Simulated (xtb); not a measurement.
## CH₅ClSSi: frequency calculation

CH₅ClSSi, SMILES SC[SiH2]Cl, computed with GFN-FF (xtb 6.7.1).

The geometry was optimised with GFN-FF.

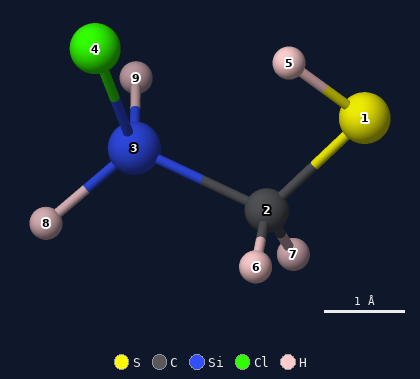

**Figure 1.** The structure as given in the input (ball-and-stick view, seen at a tilt; atoms are numbered from 1 in the order of the input).

### Input (mol.xyz)
```
9

S      0.560580     0.912997    -1.775042
C      0.911719     0.403140    -0.121384
Si    -0.409234    -0.730034     0.611050
Cl    -2.274256     0.165140     0.318412
H     -0.744163     0.962138    -1.438216
H      0.986973     1.281509     0.517493
H      1.874198    -0.103724    -0.097233
H     -0.310492    -0.925774     2.066476
H     -0.518693    -2.021654    -0.081679
```

### File detailed.inp
```
$thermo
   temp=500.0
$hess
   sccacc=0.1
$end
```

Hardware: 1 thread of Intel Xeon (Granite Rapids), 64 GiB of memory available, shared host.

Command:
```bash
xtb mol.xyz --gfnff -I detailed.inp --hess --molden > mol.out
```

### The program's output
```
* xtb version 6.7.1
   ID    Z sym.   atoms
    1   16 S      1
    2    6 C      2
    3   14 Si     3
    4   17 Cl     4
    5    1 H      5-9

           -------------------------------------------------
          |                Calculation Setup                |
           -------------------------------------------------

          program call               : xtb mol.xyz --gfnff -I detailed.inp --hess --molden
          coordinate file            : mol.xyz
          omp threads                :                     1

          ==================== Thresholds ====================
          CN  :   150.00000
          rep :   500.00000
          disp:  2500.00000
          HB1 :   250.00000
          HB2 :   450.00000

          Pauling EN used:
          Z : 1  EN :  2.20
          Z : 6  EN :  2.55
          Z :14  EN :  1.90
          Z :16  EN :  2.58
          Z :17  EN :  3.16
          electric field strengths (au): 0.000

           -------------------------------------------------
          |           Force Field Initialization            |
           -------------------------------------------------

          distances ...
          ----------------------------------------
          generating topology and atomic info file ...
          pair mat ...
          computing topology distances matrix with Floyd-Warshall algo ...
          making topology EEQ charges ...
          #fragments for EEQ constrain: 1
          ----------------------------------------
          generating topology and atomic info file ...
          pair mat ...
          computing topology distances matrix with Floyd-Warshall algo ...
          making topology EEQ charges ...
          #fragments for EEQ constrain: 1
          rings ...
          # BATM   30
          # H in HB   3

  atom   neighbors  erfCN metchar sp-hybrid imet pi  qest     coordinates
    1  S       2    2.03   0.00         3    0    0  -0.119    1.059343    1.725314   -3.354343
    2  C       4    3.48   0.00         3    0    0  -0.037    1.722899    0.761824   -0.229383
    3  Si      4    3.53   0.07         3    0    0   0.136   -0.773340   -1.379564    1.154717
    4  Cl      1    0.97   0.00         0    0    0  -0.176   -4.297721    0.312069    0.601711
    5  H       1    0.97   0.00         0    0    0   0.073   -1.406264    1.818177   -2.717834
    6  H       1    0.97   0.00         0    0    0   0.047    1.865109    2.421701    0.977920
    7  H       1    0.97   0.00         0    0    0   0.047    3.541721   -0.196010   -0.183744
    8  H       1    0.96   0.01         0    0    0   0.015   -0.586745   -1.749459    3.905074
    9  H       1    0.96   0.01         0    0    0   0.015   -0.980188   -3.820372   -0.154351

          #atoms :   9
          #bonds :   8
          #angl  :   13
          #tors  :   12
          #nmol  :   1
          #optfrag :   1
           -------------------------------------------------
          |                   G F N - F F                   |
          |          A general generic force-field          |
          |                  Version 1.0.3                  |
           -------------------------------------------------
          Number of HB bonds (bound hydrogen)     30
          Number of HB bonds (unbound hydrogen)   24
          Number of XB bonds                      0

 E+G (total)                   0 d,  0 h,  0 min,  0.000 sec
 distance/D3 list               ...        0 min,  0.000 sec (  0.855%)
 non bonded repulsion           ...        0 min,  0.000 sec ( 16.705%)
 dCN                            ...        0 min,  0.000 sec (  3.076%)
 EEQ energy and q               ...        0 min,  0.000 sec (  9.088%)
 D3                             ...        0 min,  0.000 sec ( 12.332%)
 EEQ gradient                   ...        0 min,  0.000 sec (  5.655%)
 bonds                          ...        0 min,  0.000 sec (  7.941%)
 bend and torsion               ...        0 min,  0.000 sec ( 13.686%)
 bonded ATM                     ...        0 min,  0.000 sec (  5.922%)
 HB/XB (incl list setup)        ...        0 min,  0.000 sec ( 19.147%)

         :::::::::::::::::::::::::::::::::::::::::::::::::::::
         ::                     SUMMARY                     ::
         :::::::::::::::::::::::::::::::::::::::::::::::::::::
         :: total energy              -0.912655446126 Eh    ::
         :: gradient norm              0.000213109908 Eh/a0 ::
         ::.................................................::
         :: bond energy               -0.951238758034 Eh    ::
         :: angle energy               0.015880682337 Eh    ::
         :: torsion energy             0.000440757902 Eh    ::
         :: repulsion energy           0.042566283020 Eh    ::
         :: electrostat energy        -0.013189495213 Eh    ::
         :: dispersion energy         -0.005281157515 Eh    ::
         :: HB energy                 -0.000975673479 Eh    ::
         :: XB energy                  0.000000000000 Eh    ::
         :: bonded atm energy         -0.000858085144 Eh    ::
         :: external energy            0.000000000000 Eh    ::
         :: add. restraining           0.000000000000 Eh    ::
         :: total charge              -0.000000000000 e     ::
         :::::::::::::::::::::::::::::::::::::::::::::::::::::

           -------------------------------------------------
          |                Numerical Hessian                |
           -------------------------------------------------
step length          :   0.00500
SCC accuracy         :   0.10000
Hessian scale factor :   1.00000
frozen atoms in %    :   0.00000    0
RMS gradient         :   0.00021
estimated CPU  time      0.00 min

writing file <hessian>.

 projected vibrational frequencies (cm⁻¹)
eigval :       -0.00    -0.00    -0.00     0.00     0.00     0.00
eigval :       57.83   124.59   206.37   238.41   339.75   416.13
eigval :      506.65   567.89   632.11   646.58   673.69   705.30
eigval :      749.42   932.73  1060.36  1327.85  2130.74  2142.08
eigval :     2336.86  2989.48  3027.91
           -------------------------------------------------
          |                Property Printout                |
           -------------------------------------------------

molecular dipole:
                 x           y           z       tot (Debye)
 q only:        0.623      -0.325       0.355       2.001
           -------------------------------------------------
          |               Frequency Printout                |
           -------------------------------------------------
 projected vibrational frequencies (cm⁻¹)
eigval :       -0.00    -0.00    -0.00     0.00     0.00     0.00
eigval :       57.83   124.59   206.37   238.41   339.75   416.13
eigval :      506.65   567.89   632.11   646.58   673.69   705.30
eigval :      749.42   932.73  1060.36  1327.85  2130.74  2142.08
eigval :     2336.86  2989.48  3027.91
 reduced masses (amu)
   1: 23.49   2: 29.44   3: 30.49   4: 30.10   5: 28.41   6: 26.97   7: 21.18   8: 24.78
   9: 21.52  10:  2.14  11:  6.88  12: 24.02  13:  7.77  14:  5.58  15: 10.67  16:  4.45
  17:  5.40  18:  8.73  19:  5.98  20:  1.73  21:  6.20  22:  2.16  23:  2.46  24:  1.72
  25:  1.96  26:  1.63  27:  2.10
 IR intensities (km·mol⁻¹)
   1:  1.09   2:  0.21   3:  0.05   4:  0.50   5:  0.05   6:  0.36   7:  0.80   8:  0.04
   9:  1.01  10:  8.35  11:  0.08  12:  0.09  13:  1.12  14:  0.49  15:  0.30  16:  0.58
  17:  0.22  18:  2.33  19:  4.10  20:  1.01  21:  2.00  22:  0.20  23:  4.92  24:  7.05
  25: 14.20  26:  0.21  27:  0.32
 Raman intensities (Ä⁴*amu⁻¹)
   1:  0.00   2:  0.00   3:  0.00   4:  0.00   5:  0.00   6:  0.00   7:  0.00   8:  0.00
   9:  0.00  10:  0.00  11:  0.00  12:  0.00  13:  0.00  14:  0.00  15:  0.00  16:  0.00
  17:  0.00  18:  0.00  19:  0.00  20:  0.00  21:  0.00  22:  0.00  23:  0.00  24:  0.00
  25:  0.00  26:  0.00  27:  0.00
 output can be read by thermo (or use thermo option).
Molecule has no symmetry elements
It seems to be the C1 point group
 writing <g98.out> molden fake output.
 recommended (thermochemical) frequency scaling factor: 1.0
           -------------------------------------------------
          |             Thermodynamic Functions             |
           -------------------------------------------------

c1  symmetry found (for desy threshold:  0.10E+00) used in thermo

          ...................................................
          :                      SETUP                      :
          :.................................................:
          :  # frequencies                          21      :
          :  # imaginary freq.                       0      :
          :  linear?                             false      :
          :  only rotor calc.                    false      :
          :  symmetry                               c1      :
          :  rotational number                       1      :
          :  scaling factor                  1.0300000      :
          :  rotor cutoff                   50.0000000 cm⁻¹ :
          :  imag. cutoff                  -20.0000000 cm⁻¹ :
          :.................................................:

    mode    ω/cm⁻¹     T·S(HO)/kcal·mol⁻¹    T·S(FR)/kcal·mol⁻¹   T·S(vib)
   ------------------------------------------------------------------------
       1     59.57    -2.74722 ( 66.83%)    -1.94109 ( 33.17%)    -2.47981
       2    128.33    -1.98905 ( 97.75%)    -1.56013 (  2.25%)    -1.97939
       3    212.56    -1.49739 ( 99.69%)    -1.30955 (  0.31%)    -1.49682
       4    245.56    -1.35906 ( 99.83%)    -1.23787 (  0.17%)    -1.35885
   ------------------------------------------------------------------------

   temp. (K)  partition function   enthalpy   heat capacity  entropy
                                   cal/mol     cal/K/mol   cal/K/mol   J/K/mol
 500.00  VIB   731.                 7000.024     24.446     26.548
         ROT  0.470E+06             1490.445      2.981     28.934
         INT  0.343E+09             8490.469     27.427     55.482
         TR   0.251E+28             2484.075      4.968     42.622
         TOT                       10974.5442    32.3951    98.1048   410.4704

       T/K    H(0)-H(T)+PV         H(T)/Eh          T*S/Eh         G(T)/Eh
   ------------------------------------------------------------------------
    500.00    0.174890E-01    0.686729E-01    0.781700E-01   -0.949705E-02
   ------------------------------------------------------------------------

         :::::::::::::::::::::::::::::::::::::::::::::::::::::
         ::                  THERMODYNAMIC                  ::
         :::::::::::::::::::::::::::::::::::::::::::::::::::::
         :: total free energy          -0.922152495335 Eh   ::
         ::.................................................::
         :: total energy               -0.912655446126 Eh   ::
         :: zero point energy           0.051183853015 Eh   ::
         :: G(RRHO) w/o ZPVE           -0.060680902225 Eh   ::
         :: G(RRHO) contrib.           -0.009497049210 Eh   ::
         :::::::::::::::::::::::::::::::::::::::::::::::::::::

           -------------------------------------------------
          | TOTAL ENERGY               -0.912655446126 Eh   |
          | TOTAL ENTHALPY             -0.843982543749 Eh   |
          | TOTAL FREE ENERGY          -0.922152495335 Eh   |
          | GRADIENT NORM               0.000213109908 Eh/α |
           -------------------------------------------------
########################################################################
[WARNING] Runtime exception occurred
-1- gfnff_setup: Could not read topology file.
########################################################################

------------------------------------------------------------------------
------------------------------------------------------------------------
 total:
 *  cpu-time:     0 d,  0 h,  0 min,  0.005 sec
 * ratio c/w:     0.909 speedup
 SCF:
 *  cpu-time:     0 d,  0 h,  0 min,  0.000 sec
 * ratio c/w:     0.995 speedup
 analytical hessian:
 *  cpu-time:     0 d,  0 h,  0 min,  0.002 sec
 * ratio c/w:     0.837 speedup
```

### Standard error
```
normal termination of xtb
```

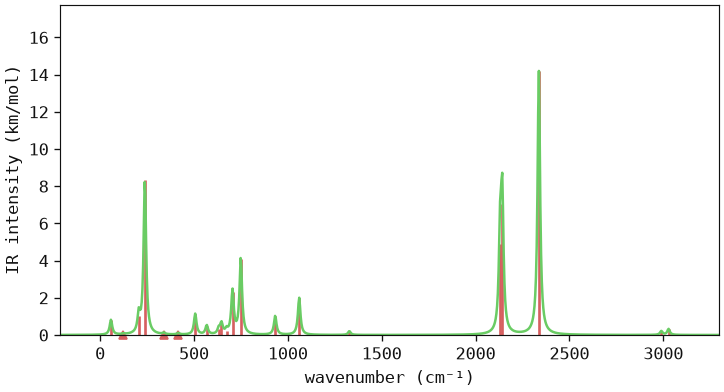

**Figure 2.** Harmonic infrared spectrum, unscaled: sticks (degenerate modes added up, dark ones marked on the axis) with a Lorentzian envelope of 16 cm⁻¹ full width, scaled to the tallest stick. 21 modes from 58 to 3028 cm⁻¹, none imaginary. The strongest line is at 2337 cm⁻¹ (14.2 km/mol).

### Summary

- outcome: converged
- total energy: −0.912655 hartree
- dispersion energy: −0.005281 hartree
- zero-point energy: 0.051184 hartree
- dipole moment: 2.00 D
- wavenumbers, lowest and highest: 58 and 3028 cm⁻¹
- peak memory: 0.068 GiB

### Remarks

Settings chosen away from the usual ones: method = gfn-ff; task = frequencies; x = {"temperature": [500.0], "hess_scc_accuracy": 0.1}; geo = {"prev": 1}; partner = rattled.
